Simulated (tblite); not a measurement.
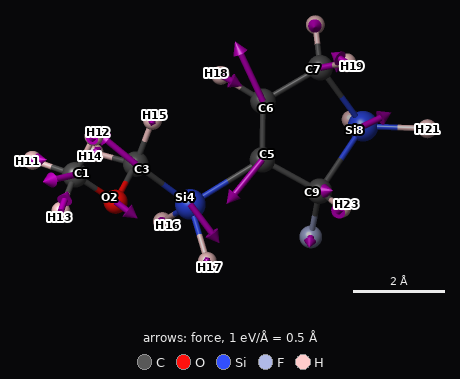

Starting geometry of C$_{6}$H$_{13}$FOSi$_{2}$ with the computed forces as purple arrows. The picture is a ball-and-stick view, seen at a tilt.

Method: tblite 0.8.0, GFN2-xTB geometry optimisation, gas phase. 

Is this structure relaxed? If not, where do the atoms go?

It isn't relaxed: the largest force vector, on a C atom, is 2.99 eV/Å. The final displacements have little in common with the starting forces (cosine between the two patterns 0.09). The atom that moves furthest after the best rigid fit is an H atom (1.10 Å). Largest moves by element: H 1.10 Å, F 0.51 Å, Si 0.51 Å, C 0.50 Å, O 0.41 Å. Among the contacts that change: C–Si 1.835 → 1.907 Å, C–Si 1.873 → 1.926 Å, C–H 1.141 → 1.088 Å, C–H 1.122 → 1.081 Å. Bond angles that change, for instance: F–C–H 112.0° → 104.4°, Si–C–H 105.5° → 112.8°, H–C–H 113.1° → 106.0°. Among other motions, torsion angles change about C–Si by about 50°, C–Si by about 20°, C–Si by about 20°. After 183 geometry steps the energy has fallen by 0.635 eV. The run took 3.7 s on 1 thread of Arm Neoverse N1 (shared host).
